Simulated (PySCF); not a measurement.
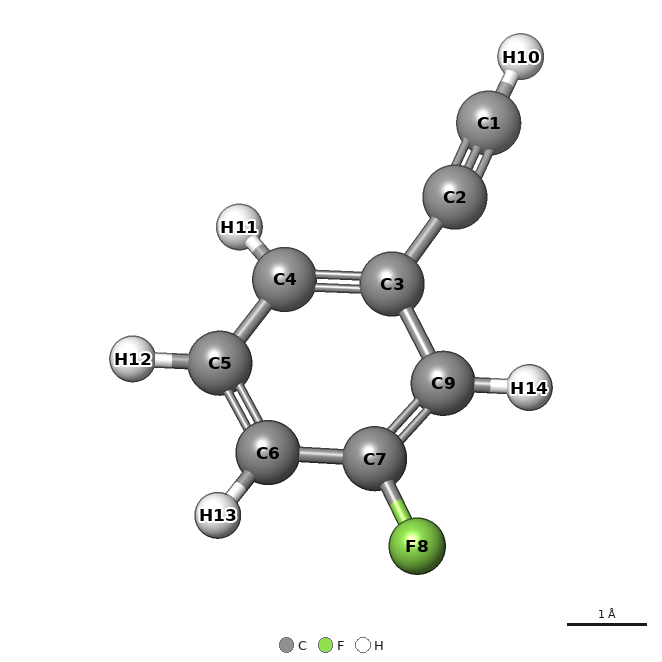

The view is orthographic, and the bar gives the scale. Geometry: a frame of a GFN2-xTB molecular-dynamics simulation, not a minimum.

Write Cartesian coordinates in Å in the frame of the picture: x to the right, y up, z towards the viewer, origin at the mean of the atomic positions.

```xyz
14
C8H5F
C    1.70   2.66  -1.14
C    1.27   1.71  -0.53
C    0.46   0.60  -0.10
C   -0.91   0.66  -0.27
C   -1.74  -0.41   0.10
C   -1.13  -1.56   0.61
C    0.24  -1.64   0.66
F    0.79  -2.76   1.23
C    1.12  -0.67   0.32
H    2.11   3.52  -1.61
H   -1.49   1.33  -0.83
H   -2.86  -0.36   0.15
H   -1.77  -2.36   1.02
H    2.22  -0.73   0.38
```

The PBE0/pcSseg-1 NMR shielding run behind this (14 atoms in its input) took 51 s of wall time on one thread (processor not recorded).
